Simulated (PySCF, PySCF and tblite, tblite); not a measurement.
**C6H13S+: a path driven as ring inversion, and NMR exchange**

How fast is ring inversion in C6H13S+ (`C[S+]1CCCCC1`), and when do the exchanging lines merge?

Programs: PySCF 2.14.0 with density-fitted response routines of our own, and tblite 0.8.0. All values are computed, except where a source is named. Atoms count from 0 throughout.

## 1. The starting structure

20 atoms, charge 1, multiplicity 1; geometry from: force field or distance geometry start.

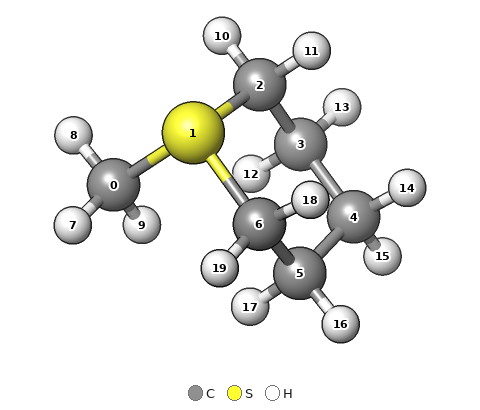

The starting geometry (carbon grey, sulfur yellow, hydrogen white), atoms numbered.

## 2. GFN2-xTB relaxation, start minimum

Job settings and geometry (Å):

```
{"job": {"xc": "GFN2-xTB", "basis": "xTB", "kind": "relax"}, "charge": 1, "multiplicity": 1}
C      2.099600    -0.211100     0.632400
S      1.312000    -0.362500    -0.989200
C      0.390300     1.170800    -1.039300
C     -0.625900     1.408300     0.063300
C     -1.651600     0.279200     0.188500
C     -1.002500    -1.059000     0.490200
C     -0.024200    -1.503600    -0.587400
H      2.593400    -1.147100     0.879700
H      2.854100     0.574500     0.580500
H      1.388900     0.033100     1.437000
H      1.101500     1.994700    -1.063900
H     -0.140800     1.180200    -2.006700
H     -0.125100     1.539500     1.043800
H     -1.150600     2.340500    -0.126700
H     -2.227500     0.217000    -0.748900
H     -2.368900     0.526400     0.987100
H     -1.783400    -1.813500     0.591000
H     -0.507800    -1.020000     1.470700
H     -0.571200    -1.676600    -1.512300
H      0.434500    -2.460100    -0.292900
```

Run with:

```
$ OMP_NUM_THREADS=1 python ens_run.py task.json out
```

The driver reads the study from task.json and runs its stages one after another.

What it wrote:

```text
step      E/eV     max force
  0    -606.81030    1.283
  1    -606.86440    0.524
  2    -606.87890    0.299
  3    -606.88533    0.248
  4    -606.88789    0.158
  5    -606.88943    0.082
  6    -606.89007    0.071
  7    -606.89067    0.079
  8    -606.89139    0.087
  9    -606.89208    0.058
 10    -606.89259    0.058
 11    -606.89300    0.043
 12    -606.89344    0.056
 13    -606.89390    0.044
 14    -606.89426    0.040
 15    -606.89451    0.036
 16    -606.89474    0.047
 17    -606.89499    0.043
 18    -606.89520    0.028
 19    -606.89534    0.025
 20    -606.89545    0.024
 21    -606.89556    0.027
 22    -606.89567    0.022
 23    -606.89575    0.020
 24    -606.89581    0.022
 25    -606.89587    0.021
 26    -606.89591    0.012
 27    -606.89593    0.009
 28    -606.89594    0.010
 29    -606.89596    0.013
 30    -606.89598    0.014
 31    -606.89600    0.014
 32    -606.89602    0.014
 33    -606.89605    0.011
 34    -606.89607    0.011
 35    -606.89610    0.013
 36    -606.89613    0.013
 37    -606.89616    0.017
 38    -606.89619    0.019
 39    -606.89621    0.015
 40    -606.89623    0.010
 41    -606.89625    0.010
 42    -606.89627    0.015
 43    -606.89630    0.019
 44    -606.89632    0.015
 45    -606.89634    0.009
 46    -606.89635    0.009
 47    -606.89637    0.011
 48    -606.89638    0.015
 49    -606.89640    0.012
 50    -606.89640    0.006
 51    -606.89641    0.004
 52    -606.89641    0.003
 53    -606.89641    0.003
 54    -606.89641    0.002
```

It took 0.33 s on 1 thread of Arm Neoverse V1, shared host.

The energy fell by 0.086 eV, and the atoms moved 0.04 Å (root mean square).

## 3. Relaxed scan, ring torsion 5 driven

Job settings and geometry (Å):

```
{"job": {"xc": "GFN2-xTB", "basis": "xTB", "coordinate": [["t", [5, 6, 1, 2], 1.0]], "kind": "drive"}, "charge": 1, "multiplicity": 1}
C      2.147662    -0.213711     0.649482
S      1.297726    -0.357482    -0.941228
C      0.356816     1.207843    -1.033077
C     -0.646223     1.410592     0.087406
C     -1.670456     0.281232     0.160766
C     -1.019819    -1.054649     0.510130
C     -0.057627    -1.525911    -0.564510
H      2.640036    -1.161814     0.846765
H      2.900382     0.563494     0.551541
H      1.461213     0.027320     1.452864
H      1.101121     2.003081    -1.060646
H     -0.144407     1.168696    -2.000903
H     -0.140251     1.523086     1.047645
H     -1.161123     2.352290    -0.110839
H     -2.195442     0.197267    -0.792398
H     -2.410662     0.524025     0.922177
H     -1.793273    -1.818946     0.604333
H     -0.520815    -0.988989     1.478347
H     -0.573744    -1.661182    -1.515703
H      0.423739    -2.465563    -0.295186
```

What it wrote:

```text
point  coordinate     E/eV
  0    -30.900     -606.85298
  1    -16.000     -606.75500
  2     -0.800     -606.64917
  3     14.800     -606.57995
  4     30.500     -606.58189
  5     45.900     -606.64572
```

Run time: 1.6 s. Hardware: 1 thread of Arm Neoverse V1, shared host.

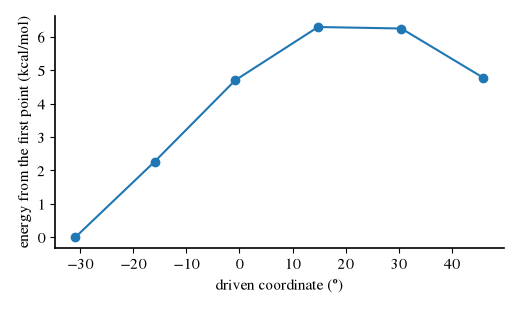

Energy along the scan.

## 4. Relaxed scan, ring torsion 2 driven

Job settings and geometry (Å):

```
{"job": {"xc": "GFN2-xTB", "basis": "xTB", "coordinate": [["t", [2, 3, 4, 5], 1.0]], "kind": "drive"}, "charge": 1, "multiplicity": 1}
C      2.587114    -0.433426    -0.334937
S      0.884374    -0.369170    -0.944705
C      0.389966     1.338834    -0.466694
C     -0.901236     1.343632     0.342869
C     -1.879340     0.294924    -0.185238
C     -1.477678    -1.122003     0.247430
C      0.033170    -1.281235     0.388856
H      2.952243    -1.450081    -0.454102
H      3.191144     0.231512    -0.946441
H      2.635867    -0.137240     0.708599
H      1.215939     1.799658     0.070988
H      0.247048     1.860612    -1.412810
H     -0.705752     1.171435     1.401891
H     -1.341632     2.337329     0.255504
H     -1.909371     0.358804    -1.275302
H     -2.883032     0.507141     0.178502
H     -1.864982    -1.842447    -0.472354
H     -1.921961    -1.356668     1.215982
H      0.329760    -2.325300     0.303122
H      0.395131    -0.883028     1.335282
```

What it wrote:

```text
point  coordinate     E/eV
  0     63.000     -606.65718
  1     47.700     -606.74853
  2     34.200     -606.76284
  3     20.300     -606.73440
  4      6.100     -606.71011
  5     -8.200     -606.71357
  6    -22.000     -606.71242
  7    -35.700     -606.67293
  8    -49.700     -606.60476
  9    -64.500     -606.69712
```

Wall time 3.5 s (1 thread of Arm Neoverse V1, shared host).

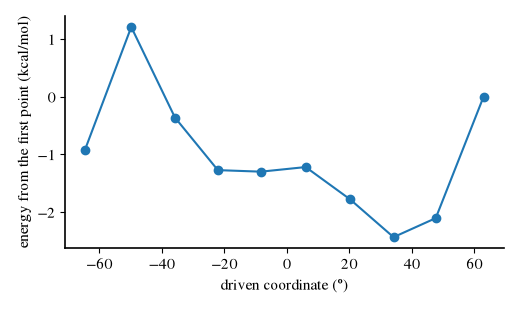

Energy along the scan.

## 5. Nudged elastic band, leg 1

Job settings and geometry (Å):

```
{"job": {"xc": "GFN2-xTB", "basis": "xTB", "kind": "neb"}, "charge": 1, "multiplicity": 1}
C      2.147662    -0.213711     0.649482
S      1.297726    -0.357482    -0.941228
C      0.356816     1.207843    -1.033077
C     -0.646223     1.410592     0.087406
C     -1.670456     0.281232     0.160766
C     -1.019819    -1.054649     0.510130
C     -0.057627    -1.525911    -0.564510
H      2.640036    -1.161814     0.846765
H      2.900382     0.563494     0.551541
H      1.461213     0.027320     1.452864
H      1.101121     2.003081    -1.060646
H     -0.144407     1.168696    -2.000903
H     -0.140251     1.523086     1.047645
H     -1.161123     2.352290    -0.110839
H     -2.195442     0.197267    -0.792398
H     -2.410662     0.524025     0.922177
H     -1.793273    -1.818946     0.604333
H     -0.520815    -0.988989     1.478347
H     -0.573744    -1.661182    -1.515703
H      0.423739    -2.465563    -0.295186
```

What it wrote:

```text
image   E - E0 / eV
  0       0.0000
  1       0.0613
  2       0.1899
  3       0.3060
  4       0.3121
  5       0.2272
  6       0.1946
```

It took 1.7 s on 1 thread of Arm Neoverse V1, shared host.

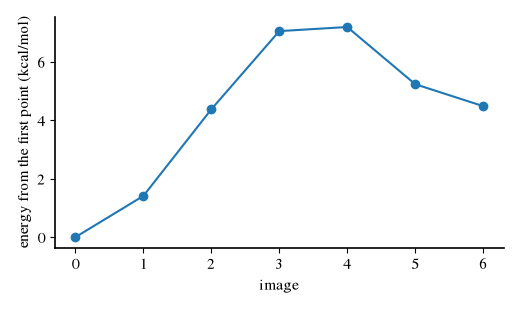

Energy along the band.

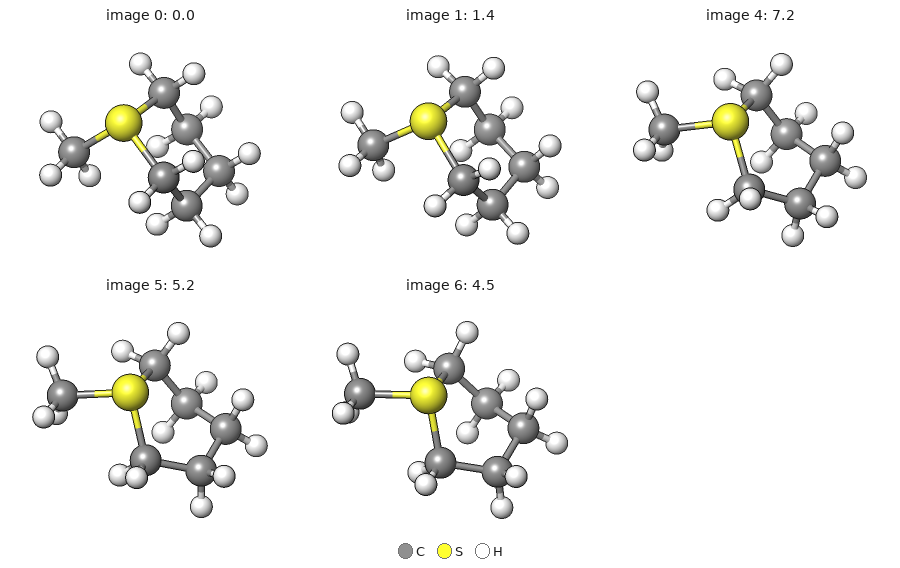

Images along the band, with energies in kcal/mol.

## 6. Saddle search, leg 1

Job settings and geometry (Å):

```
{"job": {"xc": "GFN2-xTB", "basis": "xTB", "kind": "saddle"}, "charge": 1, "multiplicity": 1}
C      2.519615    -0.297051     0.016466
S      1.017301    -0.358696    -0.994365
C      0.367873     1.332955    -0.681645
C     -0.794571     1.348955     0.289525
C     -1.838217     0.317023    -0.129832
C     -1.446497    -1.083814     0.334291
C      0.013157    -1.476841     0.071994
H      2.958317    -1.290538     0.047655
H      3.220701     0.383636    -0.458741
H      2.283825     0.045348     1.020664
H      1.204106     1.943809    -0.348813
H      0.041196     1.686170    -1.661070
H     -0.462352     1.156310     1.310919
H     -1.224021     2.351789     0.267811
H     -1.955822     0.340975    -1.215322
H     -2.804964     0.560033     0.307900
H     -2.109094    -1.807051    -0.139780
H     -1.613277    -1.148245     1.410785
H      0.061231    -2.430661    -0.453855
H      0.561494    -1.574106     1.005409
```

What it wrote:

```text
step      E/eV     max force
  0    -606.58431   0.0369
  1    -606.57547   0.0907
  2    -606.58066   0.0309
  3    -606.57620   0.0371
  4    -606.57364   0.0466
  5    -606.57178   0.0942
  6    -606.57299   0.0090
  7    -606.57224   0.0122
  8    -606.57199   0.0208
  9    -606.57201   0.0017
lowest wavenumbers (cm-1): -141.3 69.4 216.0 238.9 249.1 314.3
```

Run time: 3.8 s. Hardware: 1 thread of Arm Neoverse V1, shared host.

Point group C1; 1 imaginary mode, 141i cm⁻¹, carried by C6, H19, H18, C5. Steps downhill from it reached both ends.

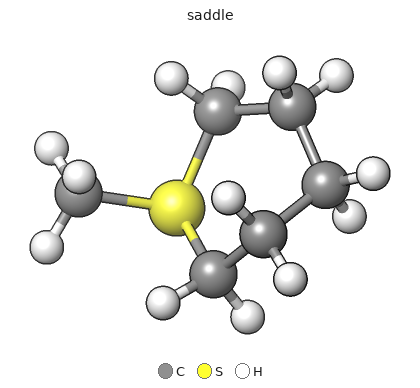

The saddle point.

## 7. Nudged elastic band, leg 2

Job settings and geometry (Å):

```
{"job": {"xc": "GFN2-xTB", "basis": "xTB", "kind": "neb"}, "charge": 1, "multiplicity": 1}
C      2.587114    -0.433426    -0.334937
S      0.884374    -0.369170    -0.944705
C      0.389966     1.338834    -0.466694
C     -0.901236     1.343632     0.342869
C     -1.879340     0.294924    -0.185238
C     -1.477678    -1.122003     0.247430
C      0.033170    -1.281235     0.388856
H      2.952243    -1.450081    -0.454102
H      3.191144     0.231512    -0.946441
H      2.635867    -0.137240     0.708599
H      1.215939     1.799658     0.070988
H      0.247048     1.860612    -1.412810
H     -0.705752     1.171435     1.401891
H     -1.341632     2.337329     0.255504
H     -1.909371     0.358804    -1.275302
H     -2.883032     0.507141     0.178502
H     -1.864982    -1.842447    -0.472354
H     -1.921961    -1.356668     1.215982
H      0.329760    -2.325300     0.303122
H      0.395131    -0.883028     1.335282
```

What it wrote:

```text
image   E - E0 / eV
  0       0.0000
  1       0.0212
  2       0.0427
  3       0.0219
  4      -0.0185
  5      -0.0513
  6      -0.0639
```

Wall time 1.6 s (1 thread of Arm Neoverse V1, shared host).

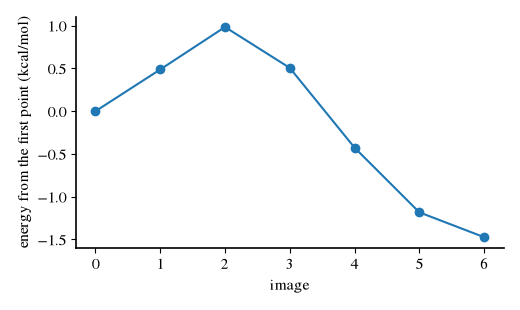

Energy along the band.

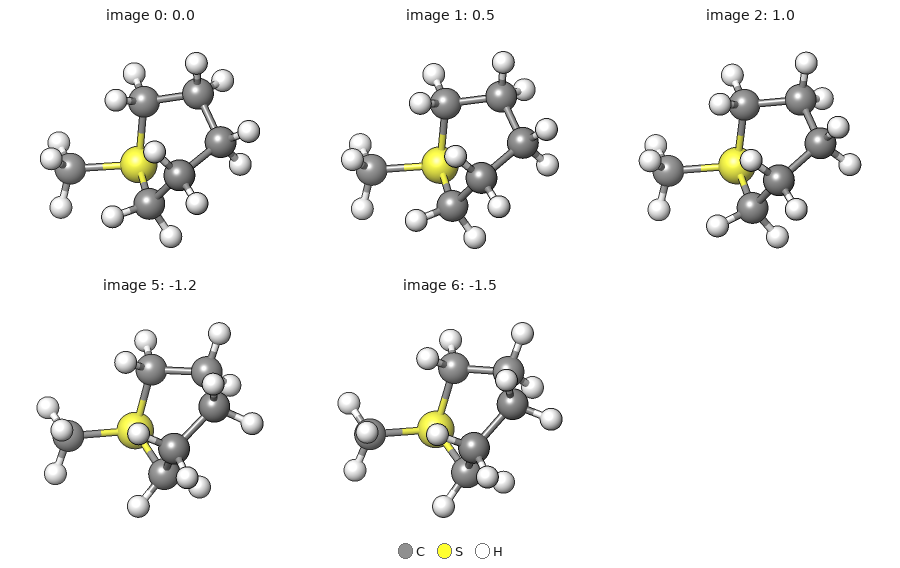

Images along the band, with energies in kcal/mol.

## 8. Saddle search, leg 2

Job settings and geometry (Å):

```
{"job": {"xc": "GFN2-xTB", "basis": "xTB", "kind": "saddle"}, "charge": 1, "multiplicity": 1}
C      2.626018    -0.443063    -0.248623
S      0.937182    -0.441743    -0.900612
C      0.374652     1.282775    -0.586184
C     -0.849401     1.350350     0.318095
C     -1.929631     0.324156    -0.030338
C     -1.460987    -1.140961     0.102749
C      0.017052    -1.265218     0.441929
H      3.020128    -1.449839    -0.363901
H      3.225250     0.233331    -0.852140
H      2.647463    -0.144793     0.794708
H      1.208259     1.836322    -0.157845
H      0.150975     1.686667    -1.573496
H     -0.561111     1.251404     1.365108
H     -1.272880     2.349986     0.205377
H     -2.279282     0.508290    -1.046466
H     -2.777226     0.493866     0.632375
H     -1.647465    -1.674376    -0.831002
H     -2.029408    -1.651076     0.880667
H      0.330707    -2.308025     0.457227
H      0.269704    -0.798053     1.392372
```

What it wrote:

```text
step      E/eV     max force
  0    -606.65911   0.0455
  1    -606.67262   0.0945
  2    -606.66554   0.0398
  3    -606.67276   0.0477
  4    -606.68072   0.0805
  5    -606.68940   0.0659
  6    -606.69454   0.0400
  7    -606.69549   0.0287
  8    -606.69556   0.0058
  9    -606.69555   0.0086
 10    -606.69555   0.0017
lowest wavenumbers (cm-1): -58.8 141.8 176.1 216.7 282.6 317.5
```

Run time: 3.2 s. Hardware: 1 thread of Arm Neoverse V1, shared host.

Point group C1; 1 imaginary mode, 59i cm⁻¹, carried by C4, C2, C0, H15. Steps downhill from it reached both ends.

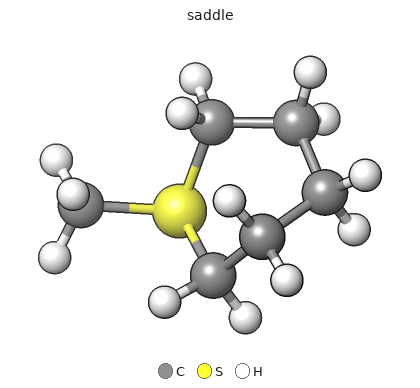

The saddle point.

## 9. Nudged elastic band, leg 4

Job settings and geometry (Å):

```
{"job": {"xc": "GFN2-xTB", "basis": "xTB", "kind": "neb"}, "charge": 1, "multiplicity": 1}
C      2.150283    -0.102065     0.621081
S      1.252172    -0.572229    -0.879316
C      0.294821     0.940627    -1.224082
C     -0.524587     1.458949    -0.050937
C     -1.319845     0.369702     0.692442
C     -1.420216    -0.932946    -0.097044
C     -0.081296    -1.641916    -0.200357
H      2.745878    -0.957615     0.928098
H      2.816196     0.719331     0.371576
H      1.469914     0.187049     1.413978
H      1.015753     1.685399    -1.559940
H     -0.336184     0.678180    -2.072771
H      0.120334     1.993056     0.646987
H     -1.211591     2.198232    -0.465813
H     -2.324592     0.736552     0.894760
H     -0.865556     0.157281     1.662376
H     -1.841015    -0.748315    -1.085596
H     -2.102687    -1.611083     0.418053
H     -0.140846    -2.497629    -0.872148
H      0.261753    -1.984674     0.774577
```

What it wrote:

```text
image   E - E0 / eV
  0       0.0000
  1       0.0300
  2       0.1124
  3       0.1423
  4       0.0591
  5      -0.0877
  6      -0.1724
```

It took 1.9 s on 1 thread of Arm Neoverse V1, shared host.

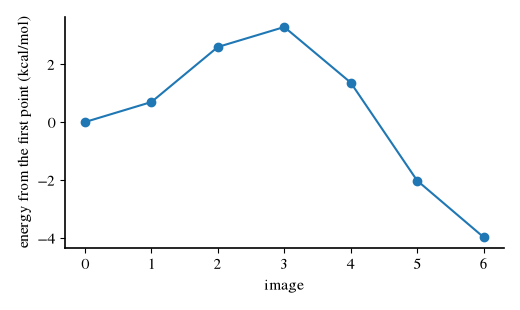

Energy along the band.

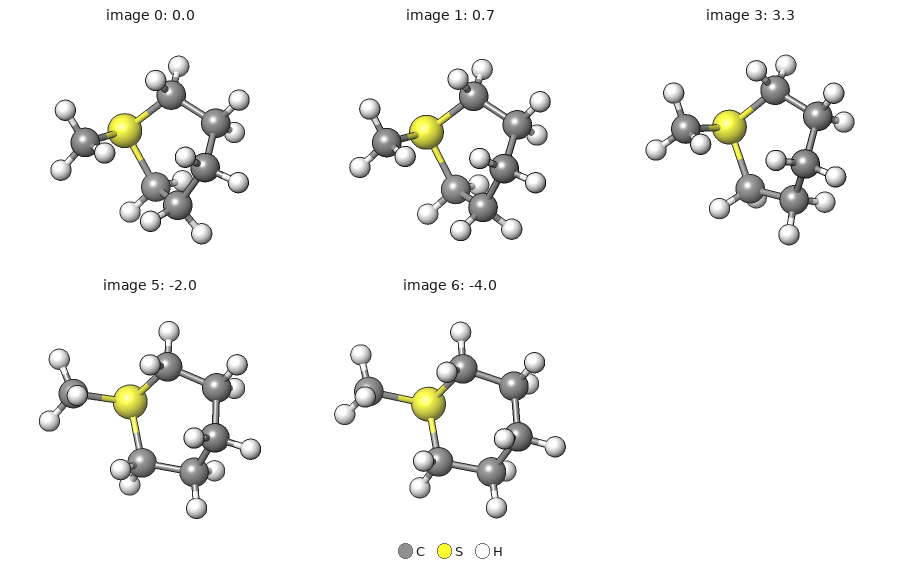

Images along the band, with energies in kcal/mol.

## 10. Saddle search, leg 4

Job settings and geometry (Å):

```
{"job": {"xc": "GFN2-xTB", "basis": "xTB", "kind": "saddle"}, "charge": 1, "multiplicity": 1}
C      2.228799    -0.330959     0.551383
S      1.181463    -0.526734    -0.916818
C      0.480473     1.169480    -1.029054
C     -0.872788     1.431108    -0.369732
C     -1.256759     0.444474     0.728593
C     -1.441720    -0.948462     0.136241
C     -0.130094    -1.622500    -0.232934
H      2.608771    -1.309681     0.831343
H      3.066931     0.305870     0.281068
H      1.672249     0.108887     1.372829
H      1.258087     1.804057    -0.607004
H      0.428031     1.368404    -2.099368
H     -0.849113     2.441243     0.039711
H     -1.656028     1.407077    -1.128310
H     -2.202421     0.771704     1.158529
H     -0.523474     0.434176     1.536175
H     -2.086732    -0.872157    -0.739910
H     -1.943582    -1.598067     0.854827
H     -0.288724    -2.379543    -1.000831
H      0.326631    -2.098376     0.633262
```

What it wrote:

```text
step      E/eV     max force
  0    -606.57612   0.0154
  1    -606.57805   0.0740
  2    -606.57710   0.0241
  3    -606.57804   0.0206
  4    -606.57924   0.0441
  5    -606.57853   0.0094
  6    -606.57933   0.0085
  7    -606.58046   0.0216
  8    -606.58113   0.0225
  9    -606.58131   0.0110
 10    -606.58132   0.0028
lowest wavenumbers (cm-1): -113.7 91.8 188.0 247.1 263.8 296.9
```

Wall time 3.6 s (1 thread of Arm Neoverse V1, shared host).

Point group C1; 1 imaginary mode, 114i cm⁻¹, carried by C2, C3, H10, H11. Steps downhill from it reached both ends.

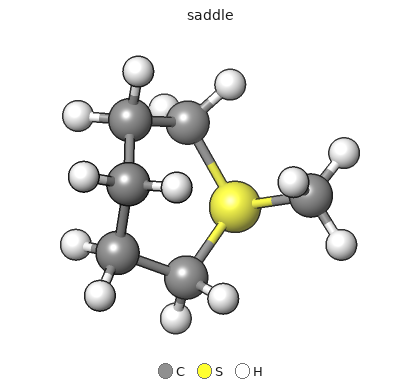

The saddle point.

(Continued in part 2 of 3.)
